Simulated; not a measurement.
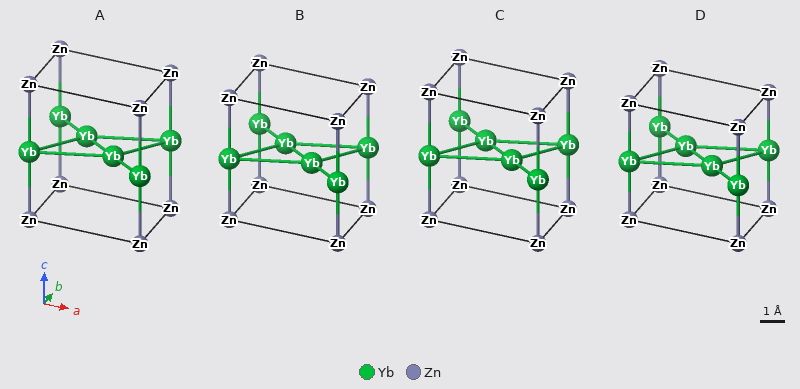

4 geometries from one relaxation of crystalline Yb$_{3}$Zn (a generated structure, set up in P6/mmm) (coarse preliminary run), in shuffled order. Style: ball-and-stick. Shown: the cell of the calculation, slightly off an axis.

The calculation used an electronic-structure code, DFT PBE, scalar-relativistic, plane waves, PAW. (plane-wave cutoff 420 eV; k-point mesh 3 × 3 × 4; occupations gaussian; smearing width 0.1 eV; no spin polarisation; cell and atoms relaxed; force threshold 0.04 eV/Å; at most 70 steps)

**Put them in the order of the run, from the start to the converged end.**

D, B, C, A. They are steps 0, 1, 2, 6, at +116 meV per atom, +50.1 meV per atom, +17.3 meV per atom relative to the last. The energy falls by 116 meV per atom in 4 accepted moves (6 points after the start). All forces vanish by symmetry, so only the cell relaxes. The pressure goes from 2.10 to 0.02 GPa. At 2 points the geometry stayed and the basis and grid were re-selected for the new cell (energy shift of 3.2 meV per atom at most each time). The atoms keep their places relative to the cell (all moves are under 0.005 Å). The drawn cell changes as follows: a = b 6.149 → 6.238 Å (+1.4 %), c 5.029 → 5.858 Å (+16.5 %); the volume changes by +19.9 %. Among the contacts that change: Yb–Zn 2.515 → 2.929 Å, Yb–Yb 3.550 → 3.601 Å. The space group stays P6/mmm (No. 191). Cost: 52 s on 1 thread of Intel(R) Xeon(R) Processor @ 2.70GHz, with other jobs on the host, peak memory 0.51 GiB.

Limits of the set-up: 4f states are treated without a Hubbard U.
